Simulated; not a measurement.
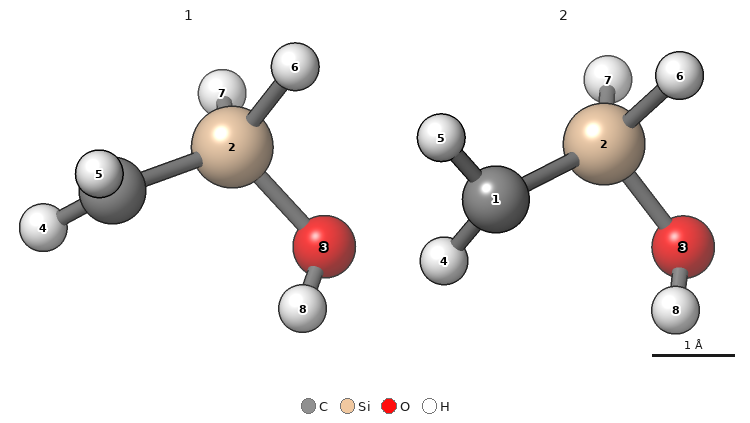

Two geometries of CH$_{5}$OSi (charge −1), drawn at one scale. One is the start of a relaxation, the other its converged end. Style: ball-and-stick. Shown at a tilt.

All numbers below come from an electronic-structure code, RKS PBE0-D4/def2-TZVPD. (force threshold 0.005 eV/Å; at most 200 steps)

Question: Which geometry has the lower energy?

Answer: Structure 1 is the relaxed one. The largest move after the best rigid fit is that of H5, 0.71 Å. By element the largest moves are H 0.71 Å, C 0.28 Å, O 0.25 Å, Si 0.06 Å. Among the contacts that change: C1–Si2 1.802 → 1.758 Å, C1–H4 1.103 → 1.088 Å, Si2–O3 1.698 → 1.710 Å, O3–H8 0.953 → 0.963 Å. Bond angles that change, for instance: C1–Si2–H7 134.4° → 118.5°, Si2–C1–H4 115.1° → 123.9°, H4–C1–H5 107.5° → 114.8°. The energy falls by 0.235 eV in 11 accepted moves (15 points after the start). The largest force component goes from 0.6 to 0.0048 eV/Å. The line search rejected the trial steps at points 3, 6, 9, 14 of the run, counted from 0. The run took 26 s on 2 threads of Intel Xeon 6975P-C, with other jobs on the host.
